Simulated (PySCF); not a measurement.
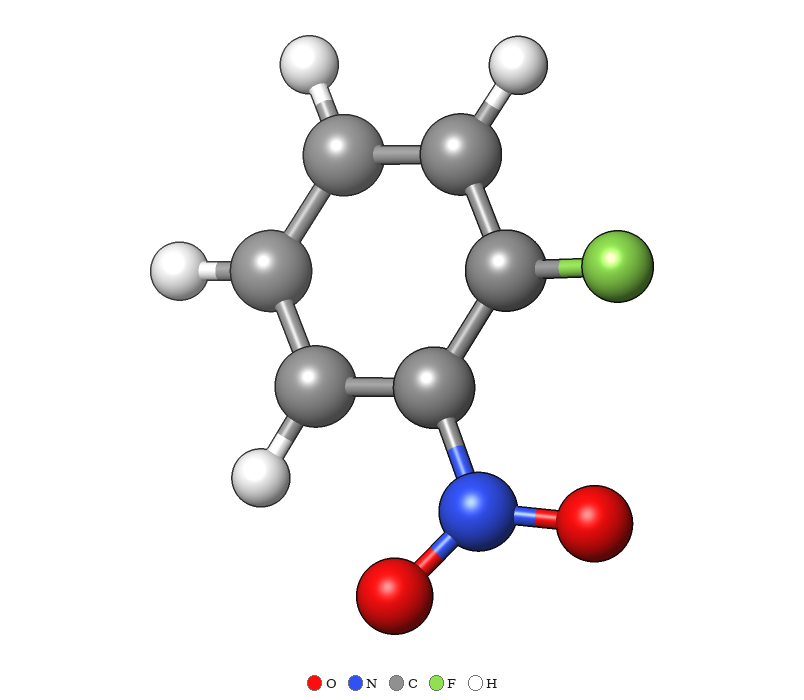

Computed geometry: GFN2-xTB optimisation. No frequency run is at hand to confirm it as a minimum. Method: PBE0/def2-SVPD, gas phase (PySCF 2.14.0). Excitations: vertical, linear response.

What does the calculation give?

The species is C6H4FNO2 (`O=[N+]([O-])c1ccccc1F`).
- dipole moment: 5.35 D
- HOMO energy (Kohn–Sham orbital): −8.14 eV
- LUMO energy (Kohn–Sham orbital): −2.71 eV
- HOMO–LUMO gap: 5.43 eV
- mean static polarisability: 85.1 bohr³
- lowest vertical singlet excitation: 3.94 eV
- its oscillator strength: 0.009
- brightest of the 8 lowest singlets: 5.18 eV
- its oscillator strength: 0.18

Time and hardware: the TDDFT PBE0/def2-SVPD run behind this (14 atoms in its input) needed 51 s (wall time) on one thread (processor not recorded).
